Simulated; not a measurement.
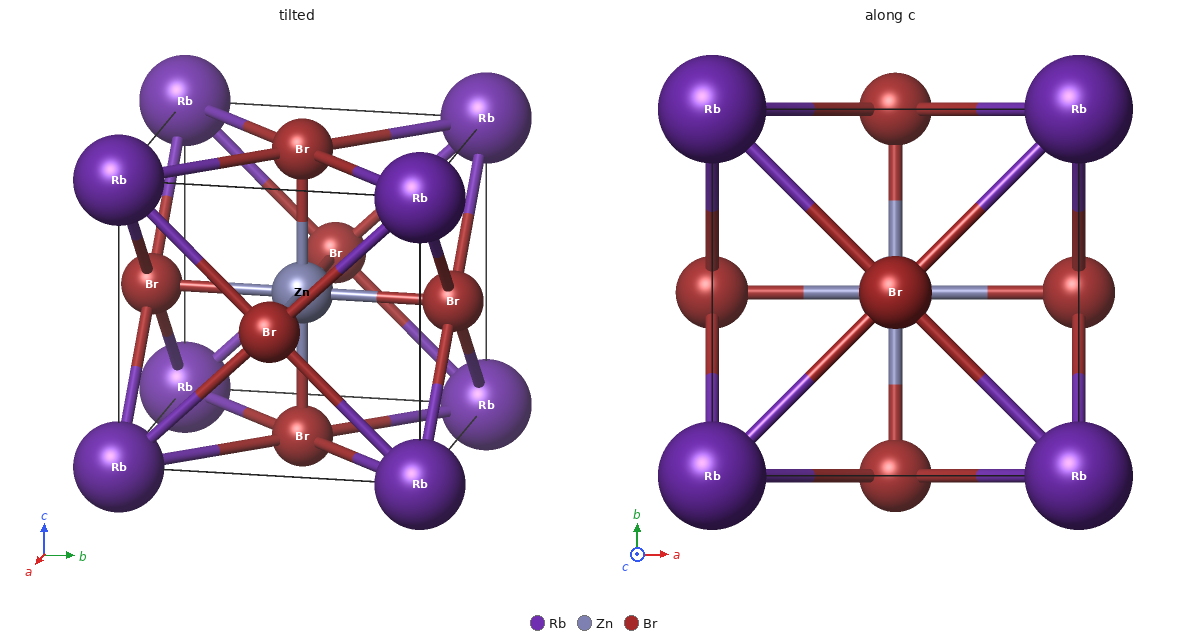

The image is a ball-and-stick drawing of a crystal, viewed slightly off an axis and along the c axis. Atoms at the boundary of the conventional unit cell (the box) are drawn once for each face, edge or corner they touch.

RbZnBr3, space group P4/mmm (No. 123), a = 5.354 Å, b = 5.354 Å, c = 5.160 Å, α = 90.00°, β = 90.00°, γ = 90.00°. Starting structure: a structure type filled with these elements by a generator (whether the compound takes this form wasn't checked). The cell was then strained or its atoms displaced on purpose. A calculation with the program used it as input.

This one geometry was computed with an electronic-structure code (DFT, plane waves, PAW) at three levels of theory: r2SCAN, HSE06 and PBE. It was relaxed with r2SCAN and then strained.

**How does the band gap change with the level of theory?**

PBE: a gap of 0.14 eV, indirect; r2SCAN: a gap of 0.71 eV, indirect; HSE06: a gap of 1.33 eV, indirect.

**Collect the results in a table.**

| level | cutoff (eV) | k-mesh of the run's cell | gap (eV) | pressure (GPa) |
| --- | --- | --- | --- | --- |
| r2SCAN | 500 | 6×6×6 | 0.71 | -0.6 |
| HSE06 | 420 | 4×4×4 | 1.33 | -0.1 |
| PBE | 420 | 6×6×6 | 0.14 | 0.6 |

Gaps are taken on the k-mesh, the band path or extra points of each run.

Wall times with 5 atoms in the input: PBE single point, 2.8 s; r2SCAN single point, 5.6 s; HSE06 single point, 62 s. They ran on 2 threads (processor not recorded). Launch command: `dft run input.yaml --threads 2 --pin off --max-ram 2211MiB --backend cpu --events-out ev --progress --plain --runs-dir out`. Each time covers all that its run computed. The program was a development build.
